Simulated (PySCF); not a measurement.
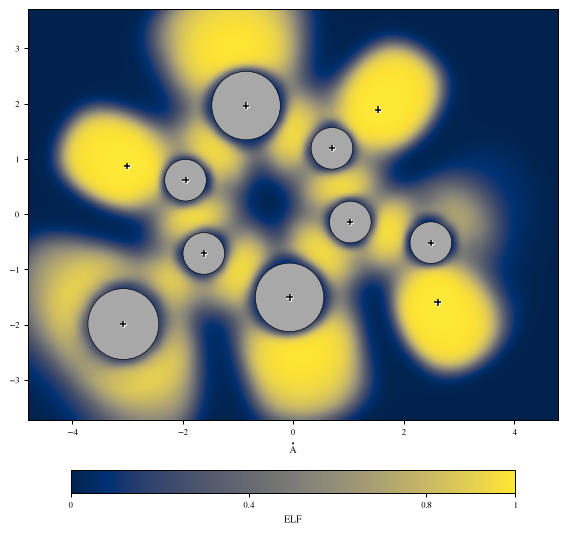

The ELF on a plane through atoms (crosses mark nuclei in the plane; grey discs cover the cores).

Computed with wB97X-D/def2-SVPD, SCF density, gas phase (PySCF).

Candidates:
A. C6H9PS (SMILES CCc1scpc1C)
B. C5H5BrP2 (SMILES Cc1cpcc(Br)p1)

Which candidate gave the map?

Answer. Candidate B: C5H5BrP2 on the plane of atoms Br7, C6 and P8, which holds C, P, Br and H. C–C (1.37 Å): the ELF peaks at about 0.95 between the atoms, as expected for localised, covalent bonding. C–P (1.74 Å): the ELF peaks at about 0.95 between the atoms: localised, covalent bonding.

Cost: of two timed runs behind this (TDDFT wB97X-D/def2-SVPD; inputs of 13 to 17 atoms), the shorter needed 70 s of wall time and the longer 82 s, on one thread of Arm Neoverse V1. The hosts were shared, so the times are rough.
